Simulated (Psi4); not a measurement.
**CH2N2 (cyanamide): B2PLYP/def2-TZVP (density fitting for correlation)**

What is the energy change on altering one bond length of CH2N2 (cyanamide) at B2PLYP/def2-TZVP (density fitting for correlation)? 

The calculation is run with Psi4 1.11.

### Step 1. The system as given

CH2N2: 5 atoms, total charge 0, spin state singlet. As SMILES, `N#CN`. The coordinates come from a PBE0-D4/def2-TZVP relaxation.

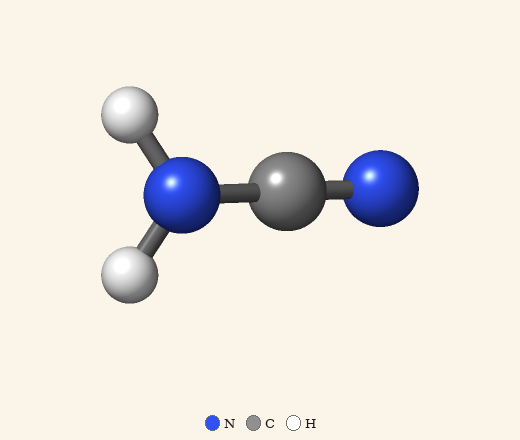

Viewed from a chosen angle; nitrogen blue, carbon grey, hydrogen white.

### Step 2. A single-point energy at B2PLYP/def2-TZVP (density fitting for correlation)

The input, ch2n2.xyz:

```xyz
5
CH2N2
N      0.447810    -1.270520     1.345510
C      0.216740    -0.523780     0.496350
N     -0.007960     0.313840    -0.518670
H     -0.900000     0.205110    -0.976640
H      0.243420     1.275350    -0.346570
```

The input, run.py:

```python
import numpy as np
from ase.calculators.psi4 import Psi4
from ase.io import read

a = read('ch2n2.xyz')
calc = Psi4(atoms=a, method='b2plyp', basis='def2-TZVP', memory='2200MB', num_threads=1, charge=0, multiplicity=1, label='psi4-calc')
calc.psi4.set_options({'puream': True, 'e_convergence': 1e-09, 'd_convergence': 1e-08, 'scf_type': 'pk', 'dft_radial_points': 99, 'dft_spherical_points': 590, 'num_frozen_docc': 3})
a.calc = calc

print(f'energy: {a.get_potential_energy():.6f} eV')
```

Launch:

```
$ python run.py
```

psi4-calc.dat, cut to the lines that bear on the results:

```text
[...]
  Running in c1 symmetry.
[...]
  Nuclear repulsion =   59.596520300164052
[...]
  Multiplicity = 1
[...]
  Nalpha       = 11
  Nbeta        = 11
[...]
    Number of basis functions: 105
[...]
   @RKS iter   1:  -148.36643005129787   -5.13731e-01   6.31041e-03 ADIIS/DIIS
[...]
   @RKS iter  11:  -148.55292878248628   -3.54703e-11   8.53547e-09 DIIS
[...]
    Orbital Energies [Eh]
    ---------------------
    Doubly Occupied:
       1A    -14.904330     2A    -14.831410     3A    -10.684000
       4A     -1.105758     5A     -1.017215     6A     -0.691333
       7A     -0.646380     8A     -0.483210     9A     -0.444828
      10A     -0.393755    11A     -0.339903
[...]
  @RKS Final Energy:  -148.55292878248628
   => Energetics <=
    Nuclear Repulsion Energy =             59.5965203001640518
    One-Electron Energy =                -318.3367347767617730
    Two-Electron Energy =                 119.7407524223160777
    DFT Exchange-Correlation Energy =      -9.5534667282046115
    Empirical Dispersion Energy =           0.0000000000000000
    VV10 Nonlocal Energy =                  0.0000000000000000
    Total Energy =                       -148.5529287824862763
[...]
 Multipole Moments:
 ------------------------------------------------------------------------------------
     Multipole            Electronic (a.u.)      Nuclear  (a.u.)        Total (a.u.)
 ------------------------------------------------------------------------------------
 L = 1.  Multiply by 2.5417464519 to convert [e a0] to [Debye]
 Dipole X            :          0.3213962           -0.9770188           -0.6556226
 Dipole Y            :         -0.8545103            2.1997462            1.3452358
 Dipole Z            :          0.8682069           -1.9634884           -1.0952815
 Magnitude           :                                                    1.8544924
[...]
```

On the terminal:

```text
energy: -4047.225132 eV
```

Run time: 20 s. Hardware: 1 thread of AMD EPYC 7R43 (Zen 3), shared host; peak memory 0.83 GiB.

### Step 3. The distorted shape at the same level

The input, job.dat:

```
memory 2200 mb

molecule {
  0 1
  N      0.515226    -1.521827     1.650041
  C      0.284156    -0.775087     0.800881
  N     -0.007960     0.313840    -0.518670
  H     -0.900000     0.205110    -0.976640
  H      0.243420     1.275350    -0.346570
  units angstrom
  symmetry c1
}

set reference rks
set puream true
set e_convergence 1e-09
set d_convergence 1e-08
set scf_type pk
set dft_radial_points 99
set dft_spherical_points 590
set num_frozen_docc 3

e_tot, wfn = energy("b2plyp/def2-TZVP", return_wfn=True)
```

Launch:

```
$ psi4 -i job.dat -o job.out -n 1
```

job.out, cut to the lines that bear on the results:

```text
[...]
  Running in c1 symmetry.
[...]
  Nuclear repulsion =   53.547370519131960
[...]
  Multiplicity = 1
[...]
  Nalpha       = 11
  Nbeta        = 11
[...]
    Number of basis functions: 105
[...]
   @RKS iter   1:  -148.29134973246846   -8.80851e-01   6.44885e-03 ADIIS/DIIS
[...]
   @RKS iter  12:  -148.47845325932960   -1.64846e-12   2.24872e-09 DIIS
[...]
    Orbital Energies [Eh]
    ---------------------
    Doubly Occupied:
       1A    -14.921342     2A    -14.859674     3A    -10.712719
       4A     -1.056509     5A     -1.007858     6A     -0.616496
       7A     -0.600590     8A     -0.461956     9A     -0.437128
      10A     -0.416121    11A     -0.367008
[...]
  @RKS Final Energy:  -148.47845325932960
   => Energetics <=
    Nuclear Repulsion Energy =             53.5473705191319596
    One-Electron Energy =                -306.3129107351626317
    Two-Electron Energy =                 113.7610738842077183
    DFT Exchange-Correlation Energy =      -9.4739869275066422
    Empirical Dispersion Energy =           0.0000000000000000
    VV10 Nonlocal Energy =                  0.0000000000000000
    Total Energy =                       -148.4784532593295978
[...]
 Multipole Moments:
 ------------------------------------------------------------------------------------
     Multipole            Electronic (a.u.)      Nuclear  (a.u.)        Total (a.u.)
 ------------------------------------------------------------------------------------
 L = 1.  Multiply by 2.5417464519 to convert [e a0] to [Debye]
 Dipole X            :          0.4279291           -1.0551891           -0.6272600
 Dipole Y            :         -1.2594877            2.4911420            1.2316543
 Dipole Z            :          1.3627854           -2.3165986           -0.9538133
 Magnitude           :                                                    1.6793413
[...]
```

It took 16 s on 1 thread of AMD EPYC 7R43 (Zen 3), shared host; peak memory 0.8 GiB.

### Step 4. What came out

At B2PLYP/def2-TZVP (density fitting for correlation), 3 core orbitals frozen:

| quantity | value |
| --- | --- |
| first shape: total energy | -148.73278 Eh |
| first shape: HOMO energy (SCF part's orbitals) | -9.25 eV |
| first shape: LUMO energy (SCF part's orbitals) | 0.98 eV |
| first shape: HOMO–LUMO gap (SCF part's orbitals) | 10.23 eV |
| distorted shape: total energy | -148.66352 Eh |
| distorted shape: HOMO energy (SCF part's orbitals) | -9.99 eV |
| distorted shape: LUMO energy (SCF part's orbitals) | -0.16 eV |
| distorted shape: HOMO–LUMO gap (SCF part's orbitals) | 9.83 eV |
| energy change with the C2–N3 bond stretched from 1.335 to 1.736 Å | 1.885 eV |

With the C2–N3 bond stretched from 1.335 to 1.736 Å the energy rises by 1.88 eV (43 kcal/mol). The first shape isn't relaxed at this level, so the change isn't measured from a minimum.
